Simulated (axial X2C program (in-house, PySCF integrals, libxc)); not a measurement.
Run report: SrC⁻, relativistic diatomic calculation

SrC⁻, single determinant with Ω = 3/2. Computed at this level: HF, two-component X2C with atomic mean-field Coulomb and Gaunt terms, Sr dyall-acv3z, C dyall-av3z (cores contracted) (axial X2C program (in-house, PySCF integrals, libxc)).

### Input file
```
{"zs": [38, 6], "q": -1, "bas": ["dyall-acv3z", "dyall-av3z"], "levels": ["PBE0", "HF", "M06"], "cc": true, "r0": 2.24, "thr": -2.0, "nmax": 90, "npts": 10, "nst": 2, "ntry": 6}
```

The line is the task of a batch: nuclear charges, charge, bases, the levels to run, a first guess of the distance and further settings. This report covers HF with spin-orbit coupling. The log is that of the reference distance 2.226 Å.

Hardware: 1 thread of Arm Neoverse V1, 24 GiB of memory available, shared host.

Launched within a batch (the task file carries these settings):
```bash
python <driver script> task.json out
```

### Output
```
two-component X2C + atomic mean field  HF
basis functions 207  fitting functions 1059  grid points 5081
iter        total energy     max residual
   1      -3213.930781267     2.43e-01
   2      -3213.953289588     3.72e-03
   3      -3213.954635921     1.58e-03
   4      -3213.954964029     1.14e-03
   5      -3213.955107877     7.62e-04
   6      -3213.955182425     4.66e-04
   7      -3213.955242296     2.08e-04
   8      -3213.955269257     2.01e-04
   9      -3213.955295669     1.82e-04
  10      -3213.955332106     1.19e-04
  11      -3213.955355118     2.77e-05
  12      -3213.955356230     1.79e-05
  13      -3213.955356638     1.93e-05
  14      -3213.955356568     1.87e-05
  15      -3213.955355954     1.72e-05
  16      -3213.955355844     1.63e-05
  17      -3213.955356052     1.27e-05
  18      -3213.955356306     6.09e-06
  19      -3213.955356345     1.89e-06
  20      -3213.955356346     5.79e-07
converged
one-electron -4560.24245091  Coulomb 1402.72409743  exact exchange -109.30540820  xc functional 0.00000000  nuclear repulsion 54.20143939  atomic mean-field constant -1.33303406
correlated 15  virtual 297  natural virtual 90  E(MP2) -0.336605424  MP2 remainder -0.029757939
iter   CCSD correlation   residual
   1     -0.330796359   1.70e-01
   2     -0.341931055   7.95e-02
   3     -0.343055074   3.57e-02
   4     -0.343112091   1.76e-02
   5     -0.343337976   7.48e-03
   6     -0.343427613   3.41e-03
   7     -0.343436798   1.47e-03
   8     -0.343436362   5.58e-04
   9     -0.343434631   3.06e-04
  10     -0.343436368   1.87e-04
  11     -0.343436073   8.91e-05
  12     -0.343436667   3.67e-05
  13     -0.343436559   1.71e-05
  14     -0.343436736   8.62e-06
  15     -0.343436805   4.59e-06
  16     -0.343436864   2.62e-06
  17     -0.343436891   1.28e-06
  18     -0.343436892   6.56e-07
(T) -0.011317345170485034  T1 0.0542  D1 0.1806  max T2 0.177
```

### The points of the curve

| R (Å) | E (hartree) | dipole (D; origin at the first atom, positive when the second is positive) | highest filled (eV) | lowest empty (eV) |
| --- | --- | --- | --- | --- |
| 2.159 | −3213.946208 | 2.99 | −0.53 | 1.80 |
| 2.226 | −3213.955356 | 2.45 | −0.59 | 1.80 |
| 2.304 | −3213.962886 | 1.88 | −0.63 | 1.81 |
| 2.382 | −3213.967723 | 1.34 | −0.64 | 1.81 |
| 2.482 | −3213.970942 | 0.67 | −0.66 | 1.81 |
| 2.604 | −3213.971612 | −0.15 | −0.71 | 1.81 |

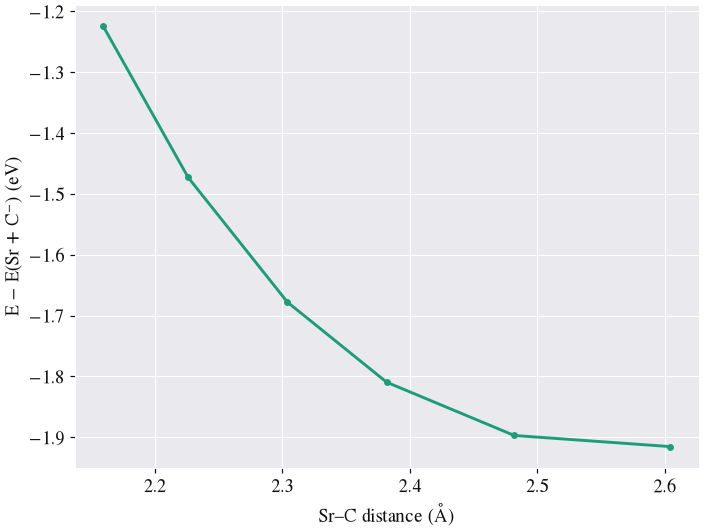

Energy at 6 bond lengths, for one set of occupations held fixed; the line joins the points. The lowest point is at 2.60 Å, the end of the range, so no minimum is bracketed. The lowest point lies 1.92 eV below Sr + C⁻.

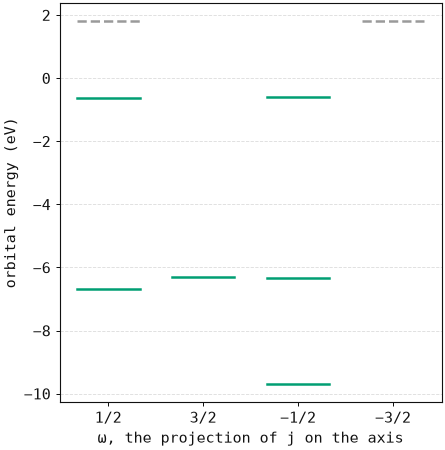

Orbital energies near the frontier at 2.23 Å, filled (solid) and empty (dashed). The highest filled spinor (−1/2; 63 % Sr s, 28 % Sr p) lies at −0.59 eV, the lowest empty one (1/2; 100 % Sr p) at 1.80 eV.

### Key numbers

- outcome: converged
- wall time: 5.2 s

### Notes

Hartree–Fock lacks correlation, so it usually binds too weakly. Caveats: 6 of the 10 points asked for were kept.
